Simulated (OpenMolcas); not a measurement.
# quartet [AlH3]−, step by step

Wanted: the energy (UHF/pcseg-0), then a single-point energy (CASSCF(5,5)/pcseg-0), then the energy (CASPT2(5,5)/pcseg-0), then a single-point energy (SC-NEVPT2(5,5)/pcseg-0), then a single-point energy (MRCI(5,5)/pcseg-0) of quartet [AlH3]−. 

Program for the calculation: OpenMolcas 26.06.

### 1 The structure to begin with

[AlH3]− has 4 atoms, charge -1, and is taken as a quartet. SMILES of the parent species: `[AlH3-]`. The shape comes from GFN2-xTB, which is rough for such elements, and wasn't checked as a minimum. That shape belongs to the parent species and isn't relaxed for this state.

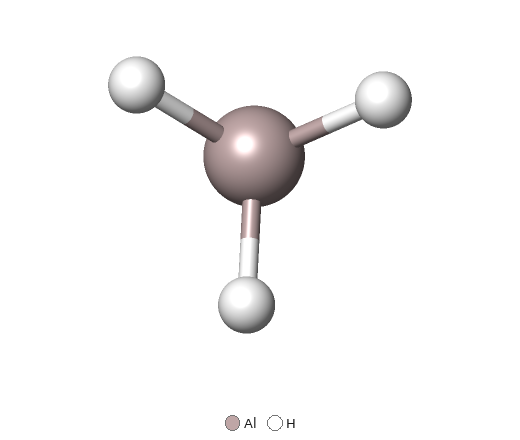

The structure, seen from a chosen angle (aluminium light grey, hydrogen white).

### 2 A single-point energy at UHF/pcseg-0 (run 1)

The input, step1.inp:

```
* AlH3 Hartree-Fock
&GATEWAY
BasLib = $CurrDir
Coord
4
bohr
Al    -0.30435929     0.86048679    -0.58063725
H      0.89179955     1.42498578     2.31385626
H     -2.55133814    -1.29230811     0.09543117
H      1.96389788    -0.99316446    -1.82866907
Basis = pcseg-0
Group = NoSym
&SEWARD
&SCF
UHF
Charge = -1
Spin = 4
Scramble = 0.25
PrOrbitals = 1 1
```

The basis set pcseg-0 is read from a file made from the Basis Set Exchange's data (not shown).

Started as:

```bash
$ export MOLCAS_MEM=1860
$ pymolcas step1.inp > step1.log
```

What it wrote:

```text
--- Start Module: gateway ---
[...]
--- Stop Module: gateway /rc=_RC_ALL_IS_WELL_ ---
--- Start Module: seward ---
[...]
      Basis functions           19
--- Stop Module: seward /rc=_RC_ALL_IS_WELL_ ---
--- Start Module: scf ---
[...]
       Convergence after  20 Iterations
[...]
::    Total SCF energy                               -243.0556631437
[...]
      Total spin, S                                     1.5171495604
[...]
      Total electronic charge=   17.000000
      Total            charge=   -1.000000
[...]
      Dipole Moment (debye):
      Origin of the operator (angstrom)=   -0.1394    0.3942   -0.2660
                   X=  2.8754E+00               Y= -1.5363E-01               Z= -1.0067E-01           Total=  2.8813E+00
      Center of Charge (angstrom)
[...]
--- Stop Module: scf /rc=_RC_ALL_IS_WELL_ ---
[...]
```

Wall time 1.9 s (1 thread of Arm Neoverse V1, shared host); peak memory 0.37 GiB.

### 3 The energy at CASSCF(5,5)/pcseg-0 (run 2)

The input, step2.input:

```
* AlH3 CASSCF

&GATEWAY
 BasLib
 $CurrDir
 Coord
 4
 bohr
 Al    -0.30435929     0.86048679    -0.58063725
 H      0.89179955     1.42498578     2.31385626
 H     -2.55133814    -1.29230811     0.09543117
 H      1.96389788    -0.99316446    -1.82866907
 Basis
 pcseg-0
 Group
 NoSym

&SEWARD

&RASSCF
 FileOrb
 $CurrDir/step1.UnaOrb
 Spin
 4
 Nactel
 5 0 0
 Inactive
 6
 Ras2
 5
 OrbListing
 Nothing
```

The basis set pcseg-0 is read from a file made from the Basis Set Exchange's data (not shown).

Started as:

```bash
$ export MOLCAS_MEM=1860
$ pymolcas step2.input > step2.log
```

What it wrote:

```text
--- Start Module: gateway ---
[...]
--- Stop Module: gateway /rc=_RC_ALL_IS_WELL_ ---
--- Start Module: seward ---
[...]
      Basis functions           19
--- Stop Module: seward /rc=_RC_ALL_IS_WELL_ ---
--- Start Module: rasscf ---
[...]
      Number of active orbitals                  5
[...]
      Spin quantum number                      1.5
[...]
      Active orbitals                            5
[...]
      Number of CSFs                            24
[...]
      Number of root(s) required                 1
[...]
      Convergence after 21 iterations
[...]
      printout of CI-coefficients larger than  0.05 for root  1
      energy=    -243.074791
      conf/sym  11111     Coeff  Weight
             1  2uuu0  -0.96792 0.93686
             4  u2u0u  -0.17913 0.03209
            10  uduuu   0.10091 0.01018
            16  uuudu   0.06446 0.00416
            17  uuuud   0.07767 0.00603
            21  u0u2u  -0.05529 0.00306
[...]
      Natural orbitals and occupation numbers for root  1
      sym 1:   1.930008   1.029040   1.000277   0.970968   0.069706
      ************************************************************************************************************************
      *                                                    Final results                                                     *
[...]
::    RASSCF root number  1 Total energy:   -243.07479124
[...]
      Total electronic charge=   17.000000
      Total            charge=   -1.000000
[...]
      Dipole Moment (debye):
      Origin of the operator (angstrom)=   -0.1394    0.3942   -0.2660
                   X=  3.0249E+00               Y=  3.2000E-01               Z=  4.8151E-01           Total=  3.0796E+00
      Center of Charge (angstrom)
[...]
--- Stop Module: rasscf /rc=_RC_ALL_IS_WELL_ ---
[...]
```

Run time: 2 s. Hardware: 1 thread of Arm Neoverse V1, shared host; peak memory 0.37 GiB.

### 4 The energy at CASPT2(5,5)/pcseg-0 (run 3)

The input, step3.inp:

```
>>> EXPORT MOLCAS_PRINT=2

&GATEWAY
 BasLib=$CurrDir
 Coord
 4
 bohr
 Al    -0.30435929     0.86048679    -0.58063725
 H      0.89179955     1.42498578     2.31385626
 H     -2.55133814    -1.29230811     0.09543117
 H      1.96389788    -0.99316446    -1.82866907
 Basis=pcseg-0
 Group=NoSym

&SEWARD

&RASSCF
 FileOrb=$CurrDir/step2.RasOrb
 Spin=4
 Nactel=5 0 0
 Inactive=6
 Ras2=5
 OrbListing=Nothing

&CASPT2
 Imaginary=0.1
 Frozen=5
```

The basis set pcseg-0 is read from a file made from the Basis Set Exchange's data (not shown).

Started as:

```bash
$ export MOLCAS_MEM=1860
$ pymolcas step3.inp > step3.log
```

What it wrote:

```text
--- Start Module: gateway ---
[...]
--- Stop Module: gateway /rc=_RC_ALL_IS_WELL_ ---
[...]
      Basis functions           19
[...]
--- Start Module: rasscf ---
[...]
      Number of active orbitals                  5
[...]
      Spin quantum number                      1.5
[...]
      Active orbitals                            5
[...]
      Number of CSFs                            24
[...]
      Number of root(s) required                 1
[...]
      Convergence after  4 iterations
[...]
      printout of CI-coefficients larger than  0.05 for root  1
      energy=    -243.074791
      conf/sym  11111     Coeff  Weight
             1  2uuu0  -0.96792 0.93687
             4  u2u0u  -0.17912 0.03209
            10  uduuu   0.10091 0.01018
            16  uuudu   0.06446 0.00416
            17  uuuud   0.07768 0.00603
            21  u0u2u  -0.05529 0.00306
[...]
      Natural orbitals and occupation numbers for root  1
      sym 1:   1.930011   1.029038   1.000277   0.970970   0.069704
      ************************************************************************************************************************
      *                                                    Final results                                                     *
[...]
::    RASSCF root number  1 Total energy:   -243.07479125
[...]
      Total electronic charge=   17.000000
      Total            charge=   -1.000000
[...]
      Dipole Moment (debye):
      Origin of the operator (angstrom)=   -0.1394    0.3942   -0.2660
                   X=  3.0249E+00               Y=  3.1985E-01               Z=  4.8137E-01           Total=  3.0797E+00
      Center of Charge (angstrom)
[...]
      E2 (Variational):          -0.0263675608
      Total energy:            -243.1011588063
[...]
      Reference weight:           0.98463
[...]
::    CASPT2 Root  1     Total energy:   -243.10115881
[...]
```

Wall time 1.8 s (1 thread of Arm Neoverse V1, shared host); peak memory 0.37 GiB.

### 5 The energy at SC-NEVPT2(5,5)/pcseg-0 (run 4)

The input, step4.input:

```
>>> EXPORT MOLCAS_PRINT=2
&GATEWAY
BasLib=$CurrDir
Coord
4
bohr
Al    -0.30435929     0.86048679    -0.58063725
H      0.89179955     1.42498578     2.31385626
H     -2.55133814    -1.29230811     0.09543117
H      1.96389788    -0.99316446    -1.82866907
Basis=pcseg-0
Group=NoSym
&SEWARD
&RASSCF
FileOrb=$CurrDir/step2.RasOrb
Spin=4
Nactel=5 0 0
Inactive=6
Ras2=5
OrbListing=Nothing
&CASPT2
SC-NEVPT2
Frozen=5
```

The basis set pcseg-0 is read from a file made from the Basis Set Exchange's data (not shown).

Started as:

```bash
$ export MOLCAS_MEM=1860
$ pymolcas step4.input > step4.log
```

What it wrote:

```text
--- Start Module: gateway ---
[...]
      Basis functions           19
[...]
--- Start Module: rasscf ---
[...]
      Number of active orbitals                  5
[...]
      Spin quantum number                      1.5
[...]
      Active orbitals                            5
[...]
      Number of CSFs                            24
[...]
      Number of root(s) required                 1
[...]
      Convergence after  4 iterations
[...]
      printout of CI-coefficients larger than  0.05 for root  1
      energy=    -243.074791
      conf/sym  11111     Coeff  Weight
             1  2uuu0  -0.96792 0.93687
             4  u2u0u  -0.17912 0.03209
            10  uduuu   0.10091 0.01018
            16  uuudu   0.06446 0.00416
            17  uuuud   0.07768 0.00603
            21  u0u2u  -0.05529 0.00306
[...]
      Natural orbitals and occupation numbers for root  1
      sym 1:   1.930011   1.029038   1.000277   0.970970   0.069704
      ************************************************************************************************************************
      *                                                    Final results                                                     *
[...]
::    RASSCF root number  1 Total energy:   -243.07479125
[...]
      Total electronic charge=   17.000000
      Total            charge=   -1.000000
[...]
      Dipole Moment (debye):
      Origin of the operator (angstrom)=   -0.1394    0.3942   -0.2660
                   X=  3.0249E+00               Y=  3.1985E-01               Z=  4.8137E-01           Total=  3.0797E+00
      Center of Charge (angstrom)
[...]
      E2 (Variational):          -0.0264430384
[...]
      E2 (Variational):          -0.0260539182
      Total energy:            -243.1008451637
[...]
      Reference weight:           0.98500
[...]
::    SC-NEVPT2 Root  1     Total energy:   -243.10084516
[...]
```

It took 1.8 s on 1 thread of Arm Neoverse V1, shared host; peak memory 0.37 GiB.

### 6 A single-point energy at MRCI(5,5)/pcseg-0 (run 5)

The input, step5.input:

```
* AlH3 MRCI
>>> EXPORT MOLCAS_PRINT=2

&GATEWAY
  BasLib
  $CurrDir
  Coord
  4
  bohr
  Al    -0.30435929     0.86048679    -0.58063725
  H      0.89179955     1.42498578     2.31385626
  H     -2.55133814    -1.29230811     0.09543117
  H      1.96389788    -0.99316446    -1.82866907
  Basis
  pcseg-0
  Group
  NoSym

&SEWARD

&RASSCF
  FileOrb
  $CurrDir/step2.RasOrb
  Spin
  4
  Nactel
  5 0 0
  Inactive
  6
  Ras2
  5
  OrbListing
  Nothing

&MOTRA
  LumOrb
  Frozen
  5

&GUGA
  Electrons
  7
  Spin
  4
  Inactive
  1
  Active
  5
  CIAll
  1

&MRCI
  SDCI
```

The basis set pcseg-0 is read from a file made from the Basis Set Exchange's data (not shown).

Started as:

```bash
$ export MOLCAS_MEM=1860
$ pymolcas step5.input > step5.log
```

What it wrote:

```text
--- Start Module: gateway ---
[...]
      Basis functions           19
[...]
      Number of active orbitals                  5
[...]
      Spin quantum number                      1.5
[...]
      Active orbitals                            5
[...]
      Number of CSFs                            24
[...]
      Number of root(s) required                 1
[...]
      Convergence after  4 iterations
[...]
      printout of CI-coefficients larger than  0.05 for root  1
      energy=    -243.074791
      conf/sym  11111     Coeff  Weight
             1  2uuu0  -0.96792 0.93687
             4  u2u0u  -0.17912 0.03209
            10  uduuu   0.10091 0.01018
            16  uuudu   0.06446 0.00416
            17  uuuud   0.07768 0.00603
            21  u0u2u  -0.05529 0.00306
[...]
      Natural orbitals and occupation numbers for root  1
      sym 1:   1.930011   1.029038   1.000277   0.970970   0.069704
      ************************************************************************************************************************
      *                                                    Final results                                                     *
[...]
::    RASSCF root number  1 Total energy:   -243.07479125
[...]
      Dipole Moment (debye):
      Origin of the operator (angstrom)=   -0.1394    0.3942   -0.2660
                   X=  3.0249E+00               Y=  3.1985E-01               Z=  4.8137E-01           Total=  3.0797E+00
      Center of Charge (angstrom)
[...]
--- Start Module: guga ---
[...]
       (But an ACPF correction will be computed)
       USE THE DEFAULT ACPF G-VALUE GFAC=  0.28571428571428570
[...]
                      CI ENERGY:  -243.11422586
[...]
                ACPF CORRECTION:    -0.00333924
[...]
     ACPF CORRECTION:     -0.00333924
[...]
  CI State   1     Total energy:   -243.11422586     QDav:     -0.00483883     QACPF:     -0.00333924
[...]
```

Run time: 2.2 s. Hardware: 1 thread of Arm Neoverse V1, shared host; peak memory 0.37 GiB.

### 7 Outcome

| quantity | value |
| --- | --- |
| run 1, UHF/pcseg-0: total energy | -243.05566 Eh |
| run 1, UHF/pcseg-0: HOMO energy (highest over α and β) | 2.44 eV |
| run 1, UHF/pcseg-0: LUMO energy (lowest over α and β) | 3.55 eV |
| run 1, UHF/pcseg-0: ⟨S²⟩ | 3.819 |
| run 2, CASSCF(5,5)/pcseg-0: total energy | -243.07479 Eh |
| run 3, CASPT2(5,5)/pcseg-0: total energy | -243.10116 Eh |
| run 4, SC-NEVPT2(5,5)/pcseg-0: total energy | -243.10085 Eh |
| run 5, MRCI(5,5)/pcseg-0: total energy | -243.11423 Eh |

What this shows: Mulliken charges (run 1, UHF/pcseg-0) run from -0.48 on Al1 to -0.04 on H4. The HOMO (run 1, UHF/pcseg-0) lies at positive energy, 2.44 eV: the electron is unbound at this level or held by a compact basis; values depend on the basis. Mulliken charges (run 2, CASSCF(5,5)/pcseg-0) run from -0.53 on Al1 to -0.05 on H4. Mulliken charges (run 3, CASPT2(5,5)/pcseg-0) of the CASSCF density run from -0.53 on Al1 to -0.05 on H4; they depend strongly on the basis. Mulliken charges (run 4, SC-NEVPT2(5,5)/pcseg-0) of the CASSCF density run from -0.53 on Al1 to -0.05 on H4; they depend strongly on the basis.
